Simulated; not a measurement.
# Geometry relaxation of InH4O3F

System: InH4O3F.
Method: RKS B3LYP-D4/def2-SVP.

The input holds or restrains some coordinates. It belongs to a series of runs on one base structure; here: pulled along the bonds that form and break, towards end B. Figures and captions count atoms from 1; the log counts them from 0 in places.

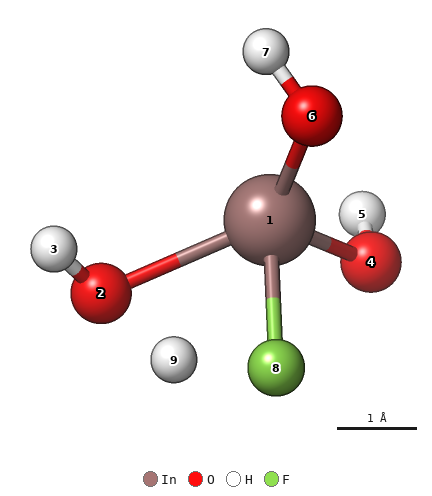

*The structure as given in the input (ball-and-stick view, seen at a tilt; atoms are numbered from 1 in the order of the input). Sticks mark near contacts.*

**The input**
```yaml
crystal:
  periodic: [false, false, false]
  atoms:
    - { symbol: In, position_ang: [0.0, 0.0, 0.0] }
    - { symbol: O, position_ang: [0.0, 0.0, 2.34] }
    - { symbol: H, position_ang: [-0.9095, -0.2814, 2.6771] }
    - { symbol: O, position_ang: [1.7233, 0.0, -0.995] }
    - { symbol: H, position_ang: [2.0232, -0.9519, -1.1499] }
    - { symbol: O, position_ang: [-1.7233, 0.0, -0.995] }
    - { symbol: H, position_ang: [-2.233, -0.8467, -0.7865] }
    - { symbol: F, position_ang: [0.0986, 2.0854, 0.6937] }
    - { symbol: H, position_ang: [0.0642, 1.3585, 1.8404] }
basis:
  gaussian: { orbitals: def2-SVP }
hamiltonian:
  xc: b3lyp
  dispersion: d4
relax:
  f_tol: 0.15
  max_steps: 25
  restrain:
    - { distance: [0, 7], at: 1.9, k: 30.0 }
    - { distance: [8, 1], at: 1.01, k: 30.0 }
    - { distance: [0, 1], at: 3.19, k: 30.0 }
    - { distance: [8, 7], at: 2.12, k: 30.0 }
```

Run on 2 threads of AMD EPYC 7571, 12 GiB of memory available, shared host.

Launched with:
```bash
dft run input.yaml --threads 2 --pin off --max-ram 3072MiB --backend cpu --events-out ev --progress --plain --runs-dir out
```

**Output**
```
The last accepted step is kept in [file] (removed where the run ends without a failure and the disk answers)
Engine: dft, x86_64-unknown-linux-gnu
Functional definition: B3LYP
  parameter a0 = 0.2
  parameter ax = 0.72
  parameter ac = 0.81
  exchange = (1 - a0 - ax)*slater_x + ax*b88_x + a0*exact_x
  correlation = (1 - ac)*vwn_rpa_c + ac*lyp_c
1148 factors; integrals over basis functions are off by at most 3.7e-4 eV
mean field evaluation 1: about -14075.7854 eV, gradient 9.3e1 eV
mean field evaluation 2: about -14015.1553 eV, gradient 1.9e2 eV
mean field evaluation 4: about -14091.1591 eV, gradient 1.9e1 eV
mean field evaluation 8: about -14091.7785 eV, gradient 2.8e-1 eV
mean field evaluation 16: about -14091.8098 eV, gradient 4.3e-5 eV
mean field -14091.80981317 eV, -517.8644588622 hartree, gradient 9.2e-6 eV, S^2 0.000000; 0 other end points of the search recorded, 0 dependent functions left out
the calculation of the forces begins
reference -14091.81010125 eV, -517.8644694492 hartree; 29, 29 occupied and 73, 73 virtual orbitals, 1148 factors
relax step   1: F+E_penalty+E_count = -14092.04262274 eV  Δ(F+E_penalty+E_count) = +0.000e0 eV  max|allowed force component| = 2.187e0 eV/Å  E_restraint = 23.78328960 eV  max|allowed force component, restraints' pulls added| = 2.544e1 eV/Å  Δτ_max = 0.0000 Å  (30 SCF iters, accepted)
  distance In 0 - F 7 = 2.2000 Å
  distance H 8 - O 1 = 1.4489 Å
  distance In 0 - O 1 = 2.3400 Å
  distance H 8 - F 7 = 1.3581 Å
these checks for a lower state are left out or cut short: starts, cluster_reference, orbital_swaps, neighbouring_geometries, increment
1148 factors; integrals over basis functions are off by at most 5.2e-4 eV
mean field -14091.90351716 eV, -517.8679024203 hartree, gradient 1.1e-5 eV, S^2 0.000000; 0 other end points of the search recorded, 0 dependent functions left out
[... from here on the field's lines of each further geometry are left out, up to the last ...]
relax step   2: F+E_penalty+E_count = -14092.12914658 eV  Δ(F+E_penalty+E_count) = -8.652e-2 eV  max|allowed force component| = 2.978e0 eV/Å  E_restraint = 9.54435026 eV  max|allowed force component, restraints' pulls added| = 1.707e1 eV/Å  Δτ_max = 0.1949 Å  (38 SCF iters, accepted)
relax step   3: F+E_penalty+E_count = -14092.66900007 eV  Δ(F+E_penalty+E_count) = -5.399e-1 eV  max|allowed force component| = 2.242e0 eV/Å  E_restraint = 2.52460158 eV  max|allowed force component, restraints' pulls added| = 7.382e0 eV/Å  Δτ_max = 0.1948 Å  (38 SCF iters, accepted)
relax step   4: F+E_penalty+E_count = -14092.91637276 eV  Δ(F+E_penalty+E_count) = -2.474e-1 eV  max|allowed force component| = 9.166e-1 eV/Å  E_restraint = 0.14860670 eV  max|allowed force component, restraints' pulls added| = 2.500e0 eV/Å  Δτ_max = 0.1943 Å  (31 SCF iters, accepted)
relax step   5: F+E_penalty+E_count = -14093.06134118 eV  Δ(F+E_penalty+E_count) = -1.450e-1 eV  max|allowed force component| = 9.035e-1 eV/Å  E_restraint = 0.08401358 eV  max|allowed force component, restraints' pulls added| = 1.356e0 eV/Å  Δτ_max = 0.1999 Å  (30 SCF iters, accepted)
relax step   6: F+E_penalty+E_count = -14093.04644431 eV  Δ(F+E_penalty+E_count) = +1.490e-2 eV  max|allowed force component| = 1.521e0 eV/Å  E_restraint = 0.02519522 eV  max|allowed force component, restraints' pulls added| = 1.521e0 eV/Å  Δτ_max = 0.1905 Å  (32 SCF iters, accepted)
relax step   7: F+E_penalty+E_count = -14093.14421912 eV  Δ(F+E_penalty+E_count) = -9.777e-2 eV  max|allowed force component| = 7.971e-1 eV/Å  E_restraint = 0.02886150 eV  max|allowed force component, restraints' pulls added| = 2.097e-1 eV/Å  Δτ_max = 0.1999 Å  (30 SCF iters, accepted)
relax step   8: F+E_penalty+E_count = -14093.15621151 eV  Δ(F+E_penalty+E_count) = -1.199e-2 eV  max|allowed force component| = 8.502e-1 eV/Å  E_restraint = 0.02831113 eV  max|allowed force component, restraints' pulls added| = 4.065e-2 eV/Å  Δτ_max = 0.0982 Å  (31 SCF iters, accepted)
relax step   9: F+E_penalty+E_count = -14093.14102876 eV  Δ(F+E_penalty+E_count) = +1.518e-2 eV  max|allowed force component| = 1.029e0 eV/Å  E_restraint = 0.02871462 eV  max|allowed force component, restraints' pulls added| = 1.029e0 eV/Å  Δτ_max = 0.1637 Å  (31 SCF iters, rejected (line search))
relax step  10: F+E_penalty+E_count = -14093.15683518 eV  Δ(F+E_penalty+E_count) = -6.237e-4 eV  max|allowed force component| = 8.651e-1 eV/Å  E_restraint = 0.02747386 eV  max|allowed force component, restraints' pulls added| = 2.939e-1 eV/Å  Δτ_max = 0.0801 Å  (32 SCF iters, accepted)
the calculation of the forces begins
reference -14092.93881014 eV, -517.9059487355 hartree; 29, 29 occupied and 73, 73 virtual orbitals, 1148 factors
relax step  11: F+E_penalty+E_count = -14093.15895105 eV  Δ(F+E_penalty+E_count) = -2.116e-3 eV  max|allowed force component| = 8.705e-1 eV/Å  E_restraint = 0.02789548 eV  max|allowed force component, restraints' pulls added| = 1.644e-2 eV/Å  Δτ_max = 0.0450 Å  (32 SCF iters, accepted)
  distance In 0 - F 7 = 1.9326 Å
  distance H 8 - O 1 = 0.9879 Å
  distance In 0 - O 1 = 3.1726 Å
  distance H 8 - F 7 = 2.1178 Å
1148 factors; integrals over basis functions are off by at most 1.1e-3 eV
mean field evaluation 96: about -14092.6020 eV, gradient 1.4e1 eV
```

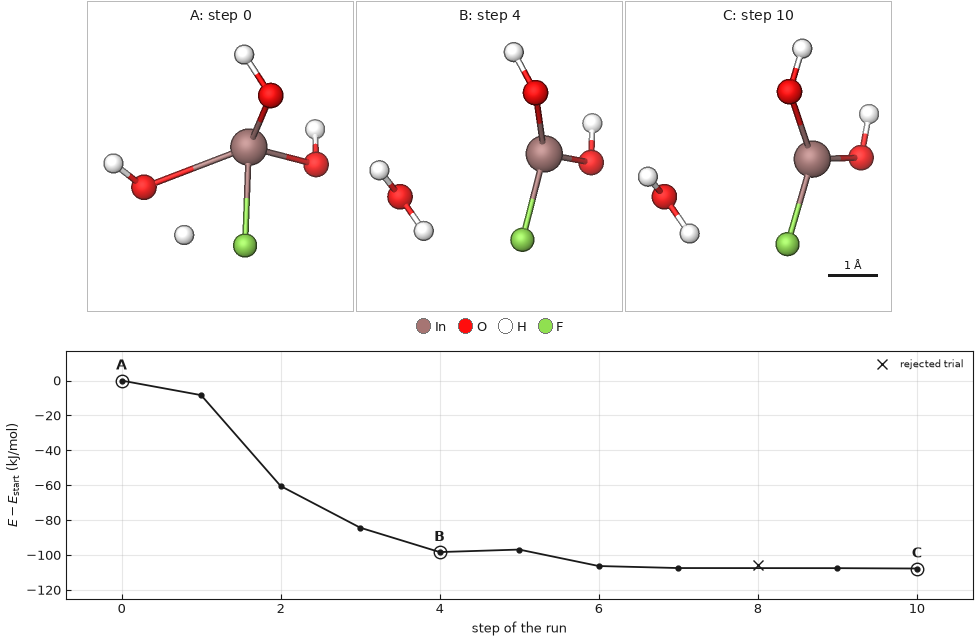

*Frames of the restrained relaxation (ball-and-stick view, seen at a tilt) above the curves, on which the letters mark them (the first geometry is step 0 here and step 1 in the log).*

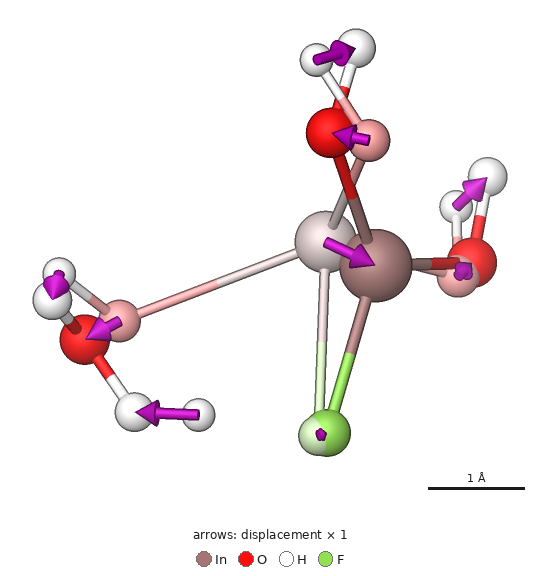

*Start (faint) and end (solid) with the displacements as pink arrows, at true length (ball-and-stick view, seen at a tilt). The two geometries are laid on each other by the best rigid fit.*

The energy falls by 107.7 kJ/mol in 10 geometry steps. The largest force component goes from 2.2 to 0.87 eV/Å. The line search rejected the trial step at point 8 (counted from 0) and went back. The atom that moves furthest after the best rigid fit is H9 (0.69 Å). By element the largest moves are H 0.69 Å, In 0.61 Å, O 0.44 Å, F 0.11 Å. Distances before and after: In1–O2 2.340 → 3.173 Å, O2–H9 1.449 → 0.988 Å, In1–F8 2.200 → 1.933 Å, O2–H3 1.010 → 0.969 Å. New bonds form: O2–H9 (1.45 → 0.99 Å). Bonds break: In1–O2 (2.34 → 3.17 Å). Among the angles that change: O4–In1–F8 96.8° → 114.9°, O4–In1–O6 120.0° → 133.8°, O6–In1–F8 101.3° → 111.0°. (Atoms are counted from 1 in the order of the input.)

```
mean field -14092.93853163 eV, -517.9059385005 hartree, gradient 1.4e-5 eV, S^2 0.000000; 1 other end points of the search recorded, 0 dependent functions left out
the calculation of the forces begins
reference -14092.93881014 eV, -517.9059487355 hartree; 29, 29 occupied and 73, 73 virtual orbitals, 1148 factors
Total energy: -14093.15922956 eV, -517.9140489999 hartree
Atom 0 at     0.099873     0.424512    -0.420240 Å, force    -0.074442    -0.870456     0.018422 eV/Å
Atom 1 at    -0.147687     0.141906     2.729989 Å, force     0.144383     0.680081    -0.697984 eV/Å
Atom 2 at    -1.112817     0.095228     2.798236 Å, force     0.002317    -0.002449     0.001532 eV/Å
Atom 3 at     1.858479    -0.169736    -1.150482 Å, force    -0.001430     0.007253    -0.001035 eV/Å
Atom 4 at     1.798044    -1.032429    -1.586133 Å, force     0.002482    -0.003671     0.003252 eV/Å
Atom 5 at    -1.779008    -0.215771    -0.647752 Å, force    -0.010674     0.011938     0.003181 eV/Å
Atom 6 at    -1.835505    -1.026688    -1.172732 Å, force     0.002612    -0.016439    -0.010196 eV/Å
Atom 7 at     0.154048     2.064052     0.601427 Å, force     0.033710     0.795383     0.571221 eV/Å
Atom 8 at     0.008075     1.082826     2.472489 Å, force    -0.098958    -0.601639     0.111608 eV/Å
Dipole moment:    -0.284986    -0.539264    -0.404020 e Å
```

**Trajectory as extended XYZ (Å, eV, eV/Å), 11 frames, from step=1 to step=11**
```
9
Properties=species:S:1:pos:R:3:forces:R:3 step=1 energy=-14092.04262
In    0.0000    0.0000    0.0000    0.2290   1.0562   0.7366
O     0.0000    0.0000    2.3400   -1.0661   1.6420  -1.7560
H    -0.9095   -0.2814    2.6771    1.4324   0.8610  -0.6013
O     1.7233    0.0000   -0.9950    0.8145  -2.1184  -0.1377
H     2.0232   -0.9519   -1.1499   -0.3999   1.7388   0.1976
O    -1.7233    0.0000   -0.9950   -1.3075  -1.9315   0.5550
H    -2.2330   -0.8467   -0.7865    0.7383   1.5599  -0.4866
F     0.0986    2.0854    0.6937   -0.0978  -1.9422   2.1870
H     0.0642    1.3585    1.8404   -0.3430  -0.8656  -0.6947
9
Properties=species:S:1:pos:R:3:forces:R:3 step=2 energy=-14092.12915
In    0.0048    0.0839   -0.1530    0.1299   1.7082   1.3961
O     0.0068    0.0850    2.4951   -0.3123   2.4917  -2.6817
H    -0.9083   -0.2739    2.6768    0.9711   1.2232  -0.2861
O     1.7437   -0.0095   -1.0060    1.4087  -1.4638  -0.4166
H     2.0223   -0.9458   -1.1494   -0.0664   0.9025   0.0214
O    -1.7450   -0.0085   -1.0030   -1.5588  -1.3074   0.1161
H    -2.2306   -0.8412   -0.7881    0.3034   0.8183  -0.3238
F     0.0973    2.0595    0.5815   -0.1316  -1.3945   0.9322
H     0.0524    1.2143    1.9709   -0.7440  -2.9780   1.2426
9
Properties=species:S:1:pos:R:3:forces:R:3 step=3 energy=-14092.66900
In    0.0083    0.1655   -0.2690   -0.0026   1.4324   1.1180
O     0.0109    0.1384    2.5931   -0.2651   1.3196  -1.9178
H    -0.9002   -0.2531    2.6755    0.9192   1.2602  -0.1919
O     1.7686   -0.0218   -1.0133    1.5156  -0.6804  -0.4114
H     2.0254   -0.9438   -1.1511    0.1975  -0.0039  -0.1171
O    -1.7685   -0.0187   -1.0056   -1.3825  -0.5383  -0.1780
H    -2.2316   -0.8397   -0.7902   -0.0981  -0.0088  -0.1018
F     0.0960    2.0473    0.4657   -0.1391  -0.5392   0.5318
H     0.0347    1.0899    2.1198   -0.7449  -2.2415   1.2683
9
Properties=species:S:1:pos:R:3:forces:R:3 step=4 energy=-14092.91637
In    0.0123    0.2868   -0.4207    0.0033  -0.3199   0.0304
O     0.0160    0.1507    2.6855   -0.0388  -0.9166  -0.4977
H    -0.8913   -0.2095    2.6899    0.3203   0.6235   0.0176
O     1.8421   -0.0456   -1.0294    0.5463  -0.0350  -0.0684
H     2.0509   -0.9722   -1.1665    0.1385  -0.4051  -0.1296
O    -1.8333   -0.0308   -1.0161   -0.4582   0.0792  -0.0981
H    -2.2480   -0.8667   -0.7910   -0.0723  -0.3760   0.0489
F     0.0882    2.0329    0.4135   -0.0877   0.8580   0.8006
H     0.0066    1.0183    2.2596   -0.3514   0.4919  -0.1036
9
Properties=species:S:1:pos:R:3:forces:R:3 step=5 energy=-14093.06134
In    0.0705    0.3353   -0.4753   -0.1888  -0.3813   0.2740
O    -0.0545    0.1275    2.6484   -0.7778  -0.0126  -0.5525
H    -1.0073   -0.1053    2.7662    0.9035   0.4784  -0.0834
O     1.8837   -0.0775   -1.1087    0.4839  -0.2904  -0.1273
H     2.0094   -1.0036   -1.3595    0.0080  -0.0032  -0.0589
O    -1.8145   -0.0477   -0.9379   -0.4125  -0.1731   0.0131
H    -2.1317   -0.9517   -0.7985    0.1436   0.0032  -0.0530
F     0.1326    2.0105    0.5018   -0.0370   0.8129   0.5851
H    -0.0446    1.0763    2.3883   -0.1229  -0.4340   0.0030
9
Properties=species:S:1:pos:R:3:forces:R:3 step=6 energy=-14093.04644
In    0.0939    0.4713   -0.5122   -0.2663  -1.0586   0.0149
O    -0.1312    0.0462    2.6393   -1.2552   0.9961  -0.5451
H    -1.1088    0.0164    2.8607    1.5212   0.1307  -0.4018
O     1.9044   -0.1155   -1.1040    0.0354  -0.5830  -0.2230
H     1.9227   -1.0326   -1.4525   -0.0833   0.6075   0.2032
O    -1.8152   -0.0661   -0.8243   -0.1422  -1.2461   0.0182
H    -1.9732   -1.0513   -0.8337    0.3662   1.3400  -0.0346
F     0.1474    2.1084    0.5193    0.0278   0.7340   0.5963
H     0.0036    0.9871    2.3324   -0.2036  -0.9206   0.3719
9
Properties=species:S:1:pos:R:3:forces:R:3 step=7 energy=-14093.14422
In    0.1094    0.4301   -0.4489   -0.0991  -0.7303   0.0702
O    -0.1781    0.1050    2.6930    0.2841   0.7377  -0.7823
H    -1.1349    0.0705    2.8112   -0.2097  -0.0603   0.0253
O     1.8908   -0.1616   -1.1178   -0.0676  -0.0646  -0.0242
H     1.8029   -0.9921   -1.6074    0.1016  -0.0422  -0.0462
O    -1.7918   -0.1314   -0.7068    0.0854  -0.1067  -0.0090
H    -1.8257   -1.0657   -0.9615   -0.1128   0.0056  -0.0370
F     0.2080    2.0723    0.5662    0.0148   0.7971   0.6259
H    -0.0371    1.0369    2.3968    0.0033  -0.5363   0.1773
9
Properties=species:S:1:pos:R:3:forces:R:3 step=8 energy=-14093.15621
In    0.0985    0.4351   -0.4366   -0.1091  -0.8501   0.0456
O    -0.1642    0.1212    2.7091    0.1667   0.6847  -0.7172
H    -1.1271    0.0913    2.8069   -0.0076   0.0051  -0.0066
O     1.8714   -0.1738   -1.1142   -0.0057  -0.0004  -0.0111
H     1.7986   -1.0021   -1.6095    0.0272  -0.0333  -0.0228
O    -1.7890   -0.1689   -0.7005    0.0315  -0.0171   0.0028
H    -1.8308   -1.0672   -1.0596   -0.0242   0.0040  -0.0210
F     0.1848    2.0709    0.5895    0.0224   0.7890   0.5884
H     0.0013    1.0573    2.4397   -0.1012  -0.5820   0.1419
9
Properties=species:S:1:pos:R:3:forces:R:3 step=9 energy=-14093.14103 accepted=F
In    0.0912    0.4158   -0.4075   -0.0620  -0.8669  -0.0040
O    -0.1587    0.1492    2.7424    0.2474   0.6406  -0.6735
H    -1.1224    0.1353    2.8305   -0.0274   0.0301  -0.0078
O     1.8490   -0.1802   -1.1378    0.0287   0.0397   0.0099
H     1.7859   -1.0124   -1.6273   -0.0181  -0.0303   0.0021
O    -1.7822   -0.2306   -0.6627   -0.0838  -1.0291  -0.7081
H    -1.8184   -1.0529   -1.2222    0.0497   1.0289   0.7084
F     0.1656    2.0540    0.6150    0.0388   0.7947   0.5744
H     0.0335    1.0857    2.4944   -0.1732  -0.6076   0.0986
9
Properties=species:S:1:pos:R:3:forces:R:3 step=10 energy=-14093.15683
In    0.0933    0.4263   -0.4215   -0.0724  -0.8651   0.0087
O    -0.1507    0.1400    2.7292    0.0966   0.6717  -0.6992
H    -1.1172    0.0962    2.7965    0.0647   0.0215   0.0012
O     1.8582   -0.1726   -1.1336   -0.0093  -0.0322  -0.0186
H     1.7961   -1.0186   -1.6021    0.0016   0.0293   0.0206
O    -1.7893   -0.1950   -0.6831    0.0065  -0.2939  -0.1422
H    -1.8298   -1.0558   -1.1389    0.0051   0.2924   0.1449
F     0.1713    2.0626    0.6041    0.0252   0.7948   0.5727
H     0.0118    1.0808    2.4741   -0.1180  -0.6185   0.1119
9
Properties=species:S:1:pos:R:3:forces:R:3 step=11 energy=-14093.15895
In    0.0999    0.4245   -0.4202   -0.0744  -0.8705   0.0184
O    -0.1477    0.1419    2.7300    0.1444   0.6801  -0.6980
H    -1.1128    0.0952    2.7982    0.0023  -0.0024   0.0015
O     1.8585   -0.1697   -1.1505   -0.0014   0.0073  -0.0010
H     1.7980   -1.0324   -1.5861    0.0025  -0.0037   0.0033
O    -1.7790   -0.2158   -0.6478   -0.0107   0.0119   0.0032
H    -1.8355   -1.0267   -1.1727    0.0026  -0.0164  -0.0102
F     0.1540    2.0641    0.6014    0.0337   0.7954   0.5712
H     0.0081    1.0828    2.4725   -0.0990  -0.6016   0.1116
```

**Key numbers**

- outcome: converged under the restraints of the input
- total energy: −14093.1592 eV
- mean-field energy: −14092.9388 eV
- largest force (length of the vector) at the end, held atoms and coordinates included: 0.985 eV/Å
- wall time: 77 s (CPU time 2.4 min)
- peak memory: 0.24 GiB
